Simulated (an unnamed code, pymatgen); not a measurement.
**What does FeRu₃C look like in a diffractometer?**

Space group Pm-3m (no. 221), a = 3.9568 Å.

```
site  atom    x    y    z
  3c    Ru  1/2  1/2    0
  1a    Fe    0    0    0
  1b     C  1/2  1/2  1/2
```

A made-up structure: cell and coordinates come from a PBEsol relaxation of a made-up starting structure.

Predict the lines for X-rays of λ = 0.7293 Å, 0° to 65° (lines of intensity 0.1 or more), with isotropic B of 0.85 Å² (Ru), 1.09 Å² (Fe) and 1.55 Å² (C).

| 2θ (°) | d (Å) | I | hkl |
| --- | --- | --- | --- |
| 10.576 | 3.9568 | 7.9 | 100 |
| 14.978 | 2.7979 | 2.3 | 110 |
| 18.370 | 2.2844 | 100.0 | 111 |
| 21.243 | 1.9784 | 53.9 | 200 |
| 23.785 | 1.7695 | 3.3 | 210 |
| 26.093 | 1.6153 | 1.3 | 211 |
| 30.219 | 1.3989 | 33.0 | 220 |
| 32.100 | 1.3189 | 1.5 | 221, 300 |
| 33.887 | 1.2512 | 0.6 | 310 |
| 35.595 | 1.1930 | 32.5 | 311 |
| 37.235 | 1.1422 | 9.7 | 222 |
| 38.815 | 1.0974 | 0.6 | 320 |
| 40.342 | 1.0575 | 0.7 | 321 |
| 43.263 | 0.9892 | 3.8 | 400 |
| 44.665 | 0.9597 | 0.7 | 410, 322 |
| 46.033 | 0.9326 | 0.3 | 411, 330 |
| 47.370 | 0.9077 | 9.6 | 331 |
| 48.679 | 0.8848 | 9.1 | 420 |
| 49.963 | 0.8634 | 0.5 | 421 |
| 51.222 | 0.8436 | 0.1 | 332 |
| 53.678 | 0.8077 | 5.8 | 422 |
| 54.877 | 0.7914 | 0.2 | 430, 500 |
| 56.058 | 0.7760 | 0.3 | 431, 510 |
| 57.223 | 0.7615 | 5.3 | 511, 333 |
| 59.510 | 0.7348 | 0.4 | 432, 520 |
| 60.633 | 0.7224 | 0.2 | 521 |
| 62.843 | 0.6995 | 1.3 | 440 |
| 63.931 | 0.6888 | 0.2 | 522, 441 |

The strongest lines are 111 at 18.37°, 200 at 21.24° and 220 at 30.22°. Calculated with pymatgen: kinematic powder X-ray diffraction, neutral independent atoms without anomalous dispersion, Lorentz-polarisation factor of an unpolarised beam without monochromator.

Intensity goes as |F|² × multiplicity × Lorentz-polarisation factor, with F = Σ f exp(−B s²) × Σ exp 2πi(hx + ky + lz) over the elements, s = sin θ/λ (f in electrons):

| hkl | s (Å⁻¹) | Ru: f·T × phase sum | Fe: f·T × phase sum | C: f·T × phase sum | abs F | m | LP | I |
| --- | --- | --- | --- | --- | --- | --- | --- | --- |
| 111 | 0.219 | 32.63 × (3.00) | 18.41 × (1.00) | 3.08 × (-1.00) | 113.2 | 8 | 75.6 | 100.0 |
| 210 | 0.283 | 28.91 × (-1.00) | 15.82 × (1.00) | 2.33 × (-1.00) | 15.4 | 24 | 44.2 | 3.3 |
| 200 | 0.253 | 30.61 × (3.00) | 17.01 × (1.00) | 2.65 × (1.00) | 111.5 | 6 | 56.0 | 53.9 |

For 111, |F| is 95 % of what all atoms in phase would give; for 210 it is 15 %.

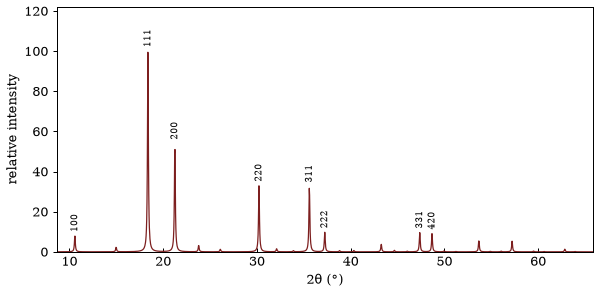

The lines, drawn with a common width; the strongest carry their indices.

Predict the lines for neutrons of λ = 2.41 Å, 5° to 80° (all lines), with isotropic B of 1.05 Å² (Ru), 0.97 Å² (Fe) and 1.32 Å² (C).

```tsv
2θ (°)	d (Å)	I	hkl
35.461	3.9568	4.7	100
51.022	2.7979	22.3	110
63.671	2.2844	71.8	111
75.046	1.9784	100.0	200
```

The strongest lines are 200 at 75.05°, 111 at 63.67° and 110 at 51.02°. These are simulated lines (pymatgen; kinematic powder neutron diffraction, constant wavelength, bound coherent scattering lengths of natural elements, Lorentz factor 1/(sin² θ cos θ), nuclear scattering alone).

Intensity goes as |F|² × multiplicity × Lorentz factor, with F = Σ b exp(−B s²) × Σ exp 2πi(hx + ky + lz) over the elements, s = sin θ/λ (b in fm):

| hkl | s (Å⁻¹) | Ru: b·T × phase sum | Fe: b·T × phase sum | C: b·T × phase sum | abs F | m | L | I |
| --- | --- | --- | --- | --- | --- | --- | --- | --- |
| 200 | 0.253 | 6.57 × (3.00) | 8.88 × (1.00) | 6.11 × (1.00) | 34.7 | 6 | 3.4 | 100.0 |
| 111 | 0.219 | 6.69 × (3.00) | 9.02 × (1.00) | 6.24 × (-1.00) | 22.8 | 8 | 4.2 | 71.8 |
| 100 | 0.126 | 6.91 × (-1.00) | 9.30 × (1.00) | 6.51 × (-1.00) | 4.1 | 6 | 11.3 | 4.7 |

For 200, |F| is 100 % of what all atoms in phase would give; for 100 it is 11 %.

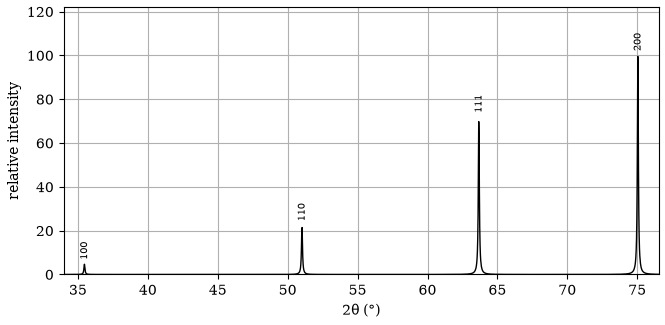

The lines, drawn with a common width; the strongest carry their indices.

Scattering powers: Ru Z = 44, b = 7.03 fm, Fe Z = 26, b = 9.45 fm and C Z = 6, b = 6.646 fm.

Among the lines of one family that both lists hold, without thermal factors and against the in-phase sum, |F| of 110 gains most on going from X-rays to neutrons (I = 2.3 with X-rays, 22.3 with neutrons) and that of 111 loses most (100.0 and 71.8); the two scales and wavelengths differ, so compare d, not 2θ.

Measured cost of the runs behind these results (FeRu3C), all on 4 threads of Arm Neoverse V1, shared host:

| program | run | level | atoms | k-mesh | cutoff | wall time |
| --- | --- | --- | --- | --- | --- | --- |
| pymatgen | X-ray powder pattern | – | – | – | – | 1.4 s |
| pymatgen | neutron powder pattern | – | – | – | – | 1.4 s |
| unnamed code | cell relaxation | PBEsol, spin-polarised | 5 | 7×7×7 | 420 eV | 19 s |

[Logs are printed without paths, hosts, clocks, repeated set-up lines and the standing remarks that a program may print on its own settings, such as how far it seeks lower states.]

[A formula made up here can match a known compound.]
